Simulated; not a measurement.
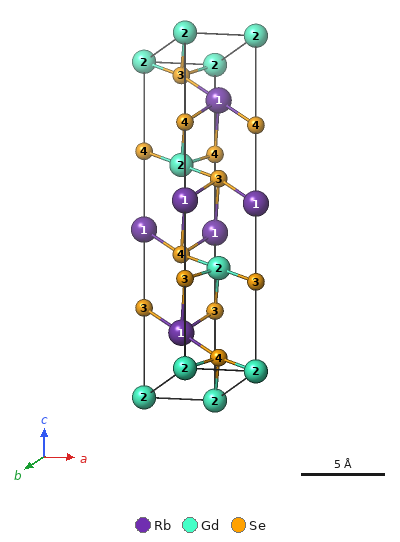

Fig. 1: The input geometry (ball-and-stick view of the cell 3 times as large as that of the calculation, set on its symmetry axes, seen at an oblique angle; atoms are numbered from 1 in the order of the input). An atom can appear more than once, as a periodic image. Near neighbours in the periodic cell (some may lie outside the picture): Rb has 6 Se at 3.41 Å; Gd has 6 Se at 2.93 Å; Se has 3 Gd at 2.93 Å and 3 Rb at 3.41 Å.

# Single-point calculation, with input and output: RbGdSe₂

- system: RbGdSe₂ (R-3m, 4 atoms in the cell)
- method: DFT PBEsol, scalar-relativistic, plane waves, PAW, spin-polarised

The structure was built on a prototype by a generator; it need not be a known phase. Figures and captions count atoms from 1; the log counts them from 0 in places.

**Input file**
```yaml
crystal:
  lattice:
    - [2.14776433, 1.24001231, 7.7972041]
    - [-2.14776433, 1.24001231, 7.7972041]
    - [0.0, -2.48002463, 7.7972041]
  atoms:
    - { symbol: Rb, position: [0.5, 0.5, 0.5] }
    - { symbol: Gd, position: [0.0, 0.0, 0.0], spin: 7.0 }
    - { symbol: Se, position: [0.2667, 0.2667, 0.2667] }
    - { symbol: Se, position: [0.7333, 0.7333, 0.7333] }
basis:
  ecutwfc: 420
kpoints:
  mp_grid: { grid: [6, 6, 6] }
hamiltonian:
  xc: pbesol
scf:
  occupations: { method: gaussian, width: 0.1 }
  lower_state_search: "off"
output:
  forces: true
  stress: true
  eigenvalues: true
  populations: true
  hubbard: { sites: [{ species: Gd, l: f }] }
magnetization:
  spin_polarized: true
```

Command:
```bash
dft run input.yaml --threads 8 --pin off --max-ram 14336MiB --backend cpu --events-out ev --progress --plain --runs-dir out
```

**What the program printed**
```
basis.fft_grid_basis auto: the FFT boxes are laid along the combinations [[1, 0, -1], [0, 1, -1], [0, 0, 1]] of the cell's own vectors, 4.296, 4.296 and 8.182 Å long. The dense box has 30×30×60 points. Along the cell's own vectors, as sized, it would have 60×60×60, 4.00 times as many. Of the 12 symmetry operations that the crystal satisfies within crystal.symmetry.tolerance (time reversal apart; of a slab, those that keep its plane) the dense box along the cell's own vectors carries 12, and the one as laid loses 8 of those. basis.fft_grid_basis: typed keeps the cell's own vectors: state it where this run's energies or levels are differenced outside the engine with another run's, or held beside a run that keeps those vectors.
Gd: projections on atomic orbitals take those of the free atom [Kr 4d10] 4f7 5s2 5p6 5d1 6s2, of charge +0.00 (hamiltonian.pseudopotentials.projection_atoms); the dataset's partial waves leave at most 2.5e-4 of an orbital's norm unspanned inside its sphere
Engine: dft, aarch64-unknown-linux-gnu
Pseudopotentials: kind: paw
Pseudopotential: Rb, paw, valence charge 9, recommended cutoff 420 eV (normal), Rb.paw
Pseudopotential: Gd, paw, valence charge 18, recommended cutoff 420 eV (normal), Gd.paw
Pseudopotential: Se, paw, valence charge 16, recommended cutoff 420 eV (normal), Se.paw
Functional definition: PBEsol
  exchange = pbesol_x
  correlation = pbesol_c
Crystal: 4 atoms, lattice volume = 124.596 Å³
Basis set: ecut = 420 eV, 2439 PW (Γ), FFT grids on a1−a3, a2−a3, a3, exchange–correlation on 60×60×120 points (8 copies of the dense FFT grid, shifted against one another)
Bands: 40, of which v1, the nominal top of the filled ones, is band 30 counted from 1 (29 counted from 0)
Symmetry: 12 space group operations
Space group: R-3m (ITA 166), of the structure as read, at distance tolerance 5.0e-5 Å
Magnetic group: BNS 166.97 (UNI 1327), of the structure as read, at distance tolerance 5.0e-5 Å
k-points: 32 of 216
Non-local potential: Rb, projectors of the file, l = 0: 3, l = 1: 2, l = 2: 2
Non-local potential: Gd, projectors of the file, l = 0: 3, l = 1: 2, l = 2: 2, l = 3: 3
Non-local potential: Se, projectors of the file, l = 0: 2, l = 1: 2, l = 2: 3, l = 3: 1
PAW form: soft (Blöchl's): semilocal exchange-correlation on the pseudo side does not see the compensation charge
PAW frozen core: Rb, regenerated for the run's functional, and the local potential with it (the file was generated under x = pbe(κ = 0.804, μ = 0.2195149727645171), c = pbe(β = 0.06672455060314922))
PAW frozen core: Gd, regenerated for the run's functional, and the local potential with it (the file was generated under x = pbe(κ = 0.804, μ = 0.2195149727645171), c = pbe(β = 0.06672455060314922))
PAW frozen core: Se, regenerated for the run's functional, and the local potential with it (the file was generated under x = pbe(κ = 0.804, μ = 0.2195149727645171), c = pbe(β = 0.06672455060314922))
PAW one-centre angular grid: Rb, 110 points (default); XC on 64 Gauss nodes
PAW one-centre angular grid: Gd, 590 points (default); XC on 64 Gauss nodes
PAW one-centre angular grid: Se, 590 points (default); XC on 64 Gauss nodes
Initial density: superposition of atomic densities (chi_scale 0.1, normalization cell, long waves kept (reshape's long-wave potential 0.06 eV rms))
Starting moments: Σ|m| = 7 μB on 1 of 4 sites
Initial wavefunctions: pseudopotential atomic-orbital guess
Functional: x = pbesol(κ = 0.804, μ = 0.12345679012345678), c = pbesol(β = 0.046)
SCF iter   1: F=—  HF=-23310.347273 eV  |F-HF|=—  |Δ(HF+E_count)|=         —  Δρ=4.17e-1 (↑1.46e-1 ↓4.17e-1)  dr2=4.86e2  dr2_m=2.52e1  M=1.329 μB ∫|m|=1.343 μB  β_m=0.02  ethr=3.10e-3  ⟨swp⟩=6.8  Hψ=9793  notcnv=0
Mixer restart at iter 1: flushing history
preconditioner: auto → Kerker (q_TF=auto, 2.409 Å⁻¹)  [metal: Δε(μ)=0.009 eV  Ē_g=9.994 eV  σ=0.100 eV  W_gap=0.05  n_scr=28 (ndim 8)  ℏωp=18.8 eV  f_vac=0.017  D(μ)=5.44/eV (n_scr^D=42)]
spin=Collinear: Kerker preconditioning applied to the charge; magnetization (m = ρ↑ − ρ↓) channel mixes plain (no charge-response kernel on spin).
SCF iter   2: F=—  HF=-23300.050026 eV  |F-HF|=—  |Δ(HF+E_count)|=    1.03e1  Δρ=1.32e-1 (↑1.32e-1 ↓8.36e-2)  dr2=6.80e1  dr2_m=3.83e0  M=4.766 μB ∫|m|=4.952 μB  β_m=0.08  ethr=3.10e-3  ⟨swp⟩=3.8  Hψ=4955  notcnv=0  defer=300
Mixer restart at iter 2: flushing history
SCF iter   3: F=—  HF=-23299.246739 eV  |F-HF|=—  |Δ(HF+E_count)|=   8.03e-1  Δρ=1.48e-1 (↑1.16e-1 ↓1.48e-1)  dr2=2.88e0  dr2_m=1.94e1  M=7.000 μB ∫|m|=7.318 μB  β_m=0.21  ethr=3.10e-3  ⟨swp⟩=3.7  Hψ=5141  notcnv=0  defer=181
Mixer restart at iter 3: flushing history
SCF iter   4: F=—  HF=-23298.747470 eV  |F-HF|=—  |Δ(HF+E_count)|=   4.99e-1  Δρ=1.18e-1 (↑9.34e-2 ↓1.18e-1)  dr2=2.49e0  dr2_m=1.24e1  M=7.000 μB ∫|m|=7.216 μB  β_m=0.37  ethr=3.10e-3  ⟨swp⟩=2.1  Hψ=3633  notcnv=0  defer=173
Mixer restart at iter 4: flushing history
SCF iter   5: F=—  HF=-23297.907289 eV  |F-HF|=—  |Δ(HF+E_count)|=   8.40e-1  Δρ=7.62e-2 (↑6.08e-2 ↓7.62e-2)  dr2=2.06e0  dr2_m=5.04e0  M=6.997 μB ∫|m|=7.072 μB  β_m=0.76  ethr=3.10e-3  ⟨swp⟩=2.2  Hψ=4461  notcnv=0  defer=173
Mixer restart at iter 5: flushing history
SCF iter   6: F=—  HF=-23296.950875 eV  |F-HF|=—  |Δ(HF+E_count)|=   9.56e-1  Δρ=2.53e-2 (↑2.05e-2 ↓2.53e-2)  dr2=1.43e0  dr2_m=3.75e-1  M=6.984 μB ∫|m|=6.987 μB  β_m=0.30  ethr=3.10e-3  ⟨swp⟩=2.3  Hψ=4785  notcnv=0  defer=174
Mixer restart at iter 6: flushing history
spin-set hold released at iteration 6 (site moments contracting): the magnetisation degrees of freedom join the quasi-Newton model from the next iteration; the mixer history was flushed
SCF iter   7: F=—  HF=-23298.661226 eV  |F-HF|=—  |Δ(HF+E_count)|=    1.71e0  Δρ=2.35e-2 (↑1.54e-2 ↓2.35e-2)  dr2=6.66e-1  dr2_m=3.10e-1  M=7.000 μB ∫|m|=7.028 μB  β_m=0.65  ethr=2.43e-3  ⟨swp⟩=2.5  Hψ=3756  notcnv=0  defer=174
SCF iter   8: F=—  HF=-23300.542708 eV  |F-HF|=—  |Δ(HF+E_count)|=    1.88e0  Δρ=1.72e-2 (↑3.26e-3 ↓1.72e-2)  dr2=5.03e-1  dr2_m=6.54e-2  M=7.000 μB ∫|m|=7.001 μB  β_m=0.56  ethr=1.13e-3  ⟨swp⟩=3.4  Hψ=5007  notcnv=0  defer=176
SCF iter   9: F=—  HF=-23300.354201 eV  |F-HF|=—  |Δ(HF+E_count)|=   1.89e-1  Δρ=3.84e-3 (↑3.74e-3 ↓3.84e-3)  dr2=1.17e-1  dr2_m=2.97e-4  M=7.000 μB ∫|m|=7.075 μB  β_m=0.53  ethr=8.53e-4  ⟨swp⟩=4.1  Hψ=5481  notcnv=0  defer=153
SCF iter  10: F=—  HF=-23300.340016 eV  |F-HF|=—  |Δ(HF+E_count)|=   1.42e-2  Δρ=2.74e-3 (↑1.66e-3 ↓2.74e-3)  dr2=4.77e-2  dr2_m=5.28e-4  M=7.000 μB ∫|m|=7.064 μB  β_m=0.75  ethr=1.98e-4  ⟨swp⟩=1.6  Hψ=3093  notcnv=0  defer=159
SCF iter  11: F=—  HF=-23300.332421 eV  |F-HF|=—  |Δ(HF+E_count)|=   7.59e-3  Δρ=7.11e-4 (↑4.08e-4 ↓7.11e-4)  dr2=3.62e-3  dr2_m=7.13e-5  M=7.000 μB ∫|m|=7.046 μB  β_m=0.88  ethr=8.09e-5  ⟨swp⟩=2.1  Hψ=3462  notcnv=0  defer=159
SCF iter  12: F=—  HF=-23300.332336 eV  |F-HF|=—  |Δ(HF+E_count)|=   8.54e-5  Δρ=4.37e-4 (↑1.54e-4 ↓4.37e-4)  dr2=7.33e-4  dr2_m=4.16e-5  M=7.000 μB ∫|m|=7.043 μB  β_m=0.88  ethr=6.14e-6  ⟨swp⟩=2.1  Hψ=4039  notcnv=0  defer=158
SCF iter  13: F=—  HF=-23300.332139 eV  |F-HF|=—  |Δ(HF+E_count)|=   1.97e-4  Δρ=2.80e-4 (↑8.53e-5 ↓2.80e-4)  dr2=1.78e-4  dr2_m=1.84e-5  M=7.000 μB ∫|m|=7.044 μB  β_m=0.77  ethr=1.24e-6  ⟨swp⟩=2.0  Hψ=4261  notcnv=0  defer=158
SCF iter  14: F=—  HF=-23300.332067 eV  |F-HF|=—  |Δ(HF+E_count)|=   7.15e-5  Δρ=5.68e-5 (↑5.50e-5 ↓5.68e-5)  dr2=3.59e-5  dr2_m=6.54e-7  M=7.000 μB ∫|m|=7.045 μB  β_m=0.89  ethr=3.01e-7  ⟨swp⟩=2.2  Hψ=4188  notcnv=0  defer=158
SCF iter  15: F=—  HF=-23300.332079 eV  |F-HF|=—  |Δ(HF+E_count)|=   1.17e-5  Δρ=7.10e-5 (↑1.87e-5 ↓7.10e-5)  dr2=1.97e-5  dr2_m=1.24e-6  M=7.000 μB ∫|m|=7.046 μB  β_m=0.94  ethr=6.09e-8  ⟨swp⟩=2.0  Hψ=3684  notcnv=0  defer=175
SCF iter  16: F=—  HF=-23300.332080 eV  |F-HF|=—  |Δ(HF+E_count)|=   7.26e-7  Δρ=1.01e-5 (↑9.81e-6 ↓1.01e-5)  dr2=2.00e-6  dr2_m=9.80e-9  M=7.000 μB ∫|m|=7.046 μB  β_m=0.97  ethr=3.34e-8  ⟨swp⟩=2.0  Hψ=3306  notcnv=0  defer=179
SCF iter  17: F=—  HF=-23300.332081 eV  |F-HF|=—  |Δ(HF+E_count)|=   1.15e-6  Δρ=3.84e-6 (↑3.74e-6 ↓3.84e-6)  dr2=1.53e-7  dr2_m=2.33e-10  M=7.000 μB ∫|m|=7.046 μB  β_m=0.99  ethr=3.40e-9  ⟨swp⟩=2.3  Hψ=3656  notcnv=0  defer=179
iter 18 met the thresholds in force, and the SCF goes on: an eigenvalue changes by 0.23 meV, over its tolerance of 0.06 meV (output.eigenvalues, Limitations)
SCF iter  18: F=-23300.332081 eV  HF=-23300.332081 eV  |F-HF|=6.50e-9  |Δ(HF+E_count)|=   6.73e-8  Δρ=1.17e-6 (↑1.17e-6 ↓1.17e-6)  dr2=1.42e-8  dr2_m=1.81e-11  M=7.000 μB ∫|m|=7.046 μB  β_m=0.99  ethr=1.69e-10  ⟨swp⟩=12.1  Hψ=12551  notcnv=0
iter 19 met the thresholds in force, and the SCF goes on: an eigenvalue changes by 0.11 meV, over its tolerance of 0.06 meV (output.eigenvalues, Limitations)
SCF iter  19: F=-23300.332081 eV  HF=-23300.332081 eV  |F-HF|=4.55e-10  |Δ(HF+E_count)|=   9.69e-9  Δρ=4.59e-7 (↑4.59e-7 ↓4.33e-7)  dr2=1.83e-9  dr2_m=8.08e-12  M=7.000 μB ∫|m|=7.046 μB  β_m=1.00  ethr=2.40e-11  ⟨swp⟩=2.0  Hψ=6218  notcnv=0
Mixer restart at iter 19: flushing history
SCF iter  20: F=-23300.332081 eV  HF=-23300.332081 eV  |F-HF|=3.21e-9  |Δ(HF+E_count)|=   1.77e-9  Δρ=8.42e-7 (↑4.60e-7 ↓8.42e-7)  dr2=2.41e-9  dr2_m=4.96e-11  M=7.000 μB ∫|m|=7.046 μB  ethr=3.10e-12  ⟨swp⟩=1.7  Hψ=7061  notcnv=0
SCF 1 converged in 20 iterations: F = -23300.332081 eV  dr2 = 2.41e-9
  greatest PAW one-centre occupation: 1.000 electrons in one spin orbital (limit 2), on the Se atom at site 3 (counted from 0), in its partial waves of l = 2
```

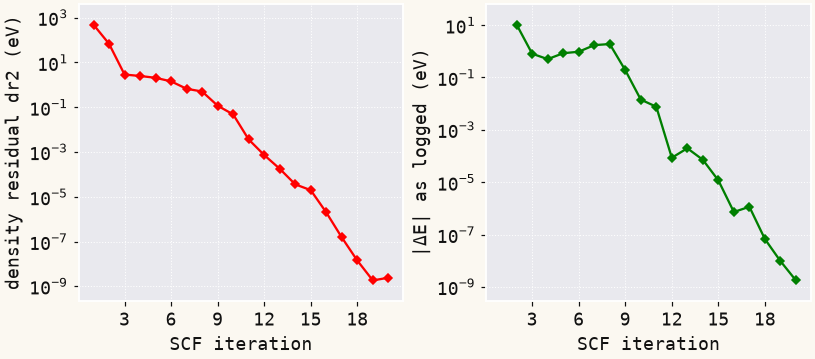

Fig. 2: Convergence of the self-consistent field: density residual dr2 and size of the energy change against the SCF iteration. The residual falls almost steadily, with no more than small rises.

```
SCF converged after 20 iterations
an eigenvalue changed by more than its tolerance at an iteration that met the thresholds in force, so the SCF went on 2 times, its first undamped step at iteration 19: the last check found none over its tolerance
Magnetization: 7.0000 μB (33.0000 up, 26.0000 down)
Absolute magnetization: 7.0451 μB (∫|ρ↑−ρ↓|, with the PAW one-centre terms)
Spin contamination: 0.0111 ħ² per cell (⟨S²⟩ above its minimum at these occupations)
Per-site moments (μB) at R_I (Å): [(0.0001927229509042284, 1.4064886508909429), (6.910824661467799, 1.2082762658289081), (-0.00626598451767366, 1.208276265828909), (-0.006265984517674129, 1.2082762658289081)]
Free energy (F): -23300.332081 eV
Harris-Foulkes:  -23300.332081 eV  (|F-HF|=3.21e-9)
Internal energy: -23300.332081 eV  (E = F + TS)
E sigma→0 (E₀):  -23300.332081 eV
Fermi energy:    7.676078 eV
--- Per-component energies (eV) ---
  E_band       = -917.784631
  E_kinetic    = 833.020143
  E_local      = -8973.423284  (includes V_loc(G=0)·N_el)
  E_nonlocal   = -718.007426
  E_hartree    = 4117.442998
  E_xc         = -568.635791
  E_vxc        = -586.290828  (∫ρ·V_xc dr)
  E_paw        = -12652.078694  (= ΣΔE_a)
  E_vpaw       = 292.029166  (= ΣTr[D̂ρ^β])
  E_aug_tail   = -0.001171  (compensation charges beyond the density's cutoff)
  E_ewald      = -5341.450598
  E_core_change = 2.801742  (= ΣΔE_core)
  E_smearing   = -0.000000  (= −TS)
  E_closure    = 0.000000  (closes the sum)
  Σ components = -23300.332081   (vs F -23300.332081, Δ=0.00e0)
--- Forces (eV/Å), atoms counted from 1 ---
  atom   1  Rb    -0.00000000     0.00000000    -0.00000000
  atom   2  Gd     0.00000000    -0.00000000    -0.00000000
  atom   3  Se     0.00000000    -0.00000000     0.22486969
  atom   4  Se     0.00000000     0.00000000    -0.22486969
  max |Σ_I F_I| component: 2.67e-31 eV/Å
--- Stress (GPa, compression-positive) ---
       -1.830874       0.000000      -0.000000
        0.000000      -1.830874      -0.000000
       -0.000000      -0.000000      -0.807381
  P = ⅓ Tr σ = -1.4897 GPa (-14.897 kbar)
--- Band table (eV; the first three rows and the last of 64) ---
  k-point 0 ↑: bands = ["-38.9765", "-38.9765", "-38.9765", "-38.9765", "-38.9720", "-38.9720", "-38.9719", "-38.9719", "-38.9718", "-38.9718", "-37.2852", "-18.9785", "-14.7487", "-14.6278", "-14.6278", "-4.7177", "-4.4155", "-3.0041", "-3.0041", "-2.7110", "3.2046", "3.2046", "3.2238", "3.2384", "3.2457", "3.2457", "3.2871", "4.0167", "5.2758", "5.2758", "6.8370", "7.0419", "7.0419", "9.7600", "9.7610", "9.7610", "9.9497", "11.8479", "11.8479", "11.8580"]
  k-point 1 ↑: bands = ["-38.9768", "-38.9765", "-38.9765", "-38.9765", "-38.9720", "-38.9720", "-38.9719", "-38.9719", "-38.9718", "-38.9718", "-37.2838", "-18.9721", "-14.7399", "-14.6630", "-14.6348", "-4.6148", "-4.3765", "-3.0629", "-3.0266", "-2.7877", "3.2053", "3.2132", "3.2258", "3.2311", "3.2447", "3.2468", "3.2739", "4.3051", "5.0981", "5.3773", "5.9865", "6.7080", "6.7934", "9.5657", "10.2530", "10.2650", "10.7755", "11.4880", "11.9636", "12.5517"]
  k-point 2 ↑: bands = ["-38.9772", "-38.9765", "-38.9765", "-38.9764", "-38.9720", "-38.9720", "-38.9719", "-38.9718", "-38.9717", "-38.9717", "-37.2812", "-18.9591", "-14.7356", "-14.7186", "-14.6488", "-4.4682", "-4.2520", "-3.1526", "-3.0711", "-2.9260", "3.2103", "3.2251", "3.2264", "3.2344", "3.2438", "3.2582", "3.2658", "4.4069", "4.8551", "5.3539", "5.5225", "6.2917", "6.3849", "9.2419", "10.9325", "10.9815", "11.2027", "11.8535", "12.4408", "12.6792"]
  k-point 31 ↓: bands = ["-38.9782", "-38.9782", "-38.9781", "-38.9781", "-38.9738", "-38.9738", "-38.9737", "-38.9737", "-38.9729", "-38.9729", "-34.2498", "-18.9788", "-12.5804", "-12.4126", "-12.4126", "-4.8836", "-4.0504", "-3.0037", "-3.0037", "-2.8461", "4.5847", "5.4848", "5.4848", "5.6939", "6.5977", "6.5977", "8.3238", "8.3981", "8.3981", "8.4796", "8.5785", "8.7143", "8.7143", "10.4009", "10.4856", "10.4856", "11.2985", "11.7958", "12.5609", "13.0466"]
--- Löwdin populations: 4 sites ---
  site symbol       q [e]    m [muB]
     0     Rb      8.2710    -0.0008
     1     Gd     17.3785     6.9954
     2     Se     16.6159    -0.0004
     3     Se     16.6159    -0.0004
  spilling = 0.002014 (of n_electrons = 59.000000)
--- Occupation matrices: 1 shell (Löwdin-built; ε = 2.00e-2, provisional) ---
  Gd1 f_4F: site group D3d (-3m)
  Gd1 f_4F up     Tr n = 6.9973  λ = 0.999 0.999 0.999 1.000 1.000 1.000 1.000  [7× z3 0.14 (T1u 0.43) Eu(0.57)]
  Gd1 f_4F dn     Tr n = 0.1424  λ = 0.000 0.010 0.010 0.012 0.032 0.032 0.047  [4× x(x2-3y2) 0.25 (T2u 0.75) Eu(0.50) | 3× z(x2-y2) 0.29 (T1u 1.00) Eu(0.67)]
  Tr n, λ and their labels are of the run-group-symmetrised matrices; stabiliser: 12 of 24 elements of G0×{1,Θ} (closed), max defect 8.1e-15 at τ = 4.2e-3
```

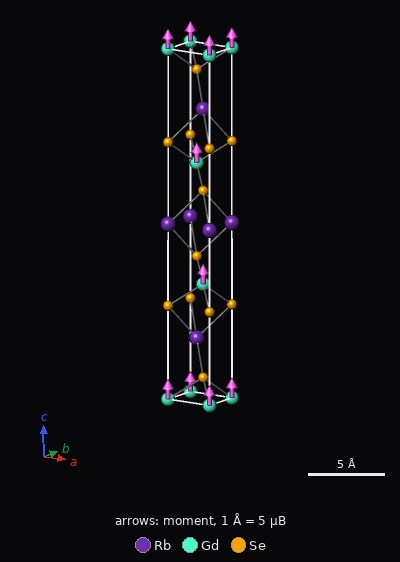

Fig. 3: Magnetic moments of the sites as pink arrows (ball-and-stick view of the cell 3 times as large as that of the calculation, set on its symmetry axes, seen slightly off an axis); small moments hardly show. The run is collinear, so the axis drawn is arbitrary. Site moments: Gd2 (6.91 μB). They are counted near the atoms and needn't add up to the moment of the cell. Atoms are counted from 1 in the order of the input.

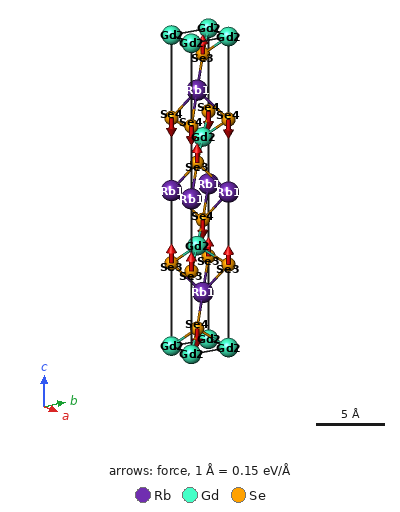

Fig. 4: Forces on the atoms as red arrows (ball-and-stick view of the cell 3 times as large as that of the calculation, set on its symmetry axes, seen slightly off an axis; atoms are numbered from 1 in the order of the input). The largest act on Se3, Se4 (0.22 eV/Å). The geometry is not a stationary point of this energy.

**Results in brief**

| quantity | value |
| --- | --- |
| outcome | converged |
| space group (tolerance 0.01 Å) | R-3m (166) |
| electrons treated | 59 |
| free energy | −23300.3321 eV |
| Fermi energy | 7.676 eV |
| gap on the k-point mesh | 1.28 eV |
| net moment of the cell | 7.00 μB |
| integrated absolute moment | 7.05 μB |
| pressure | −1.49 GPa |
| largest force (length of the vector) | 0.225 eV/Å |
| hardware | 8 threads of Arm Neoverse V1, 24 GiB of memory available, shared host |
| wall time | 7 s (CPU time 50 s) |
| peak memory | 0.74 GiB |

**Notes**

The electronic state found may not be the lowest one. Semilocal DFT without U tends to delocalise the f electrons of such compounds and to underestimate the gap.
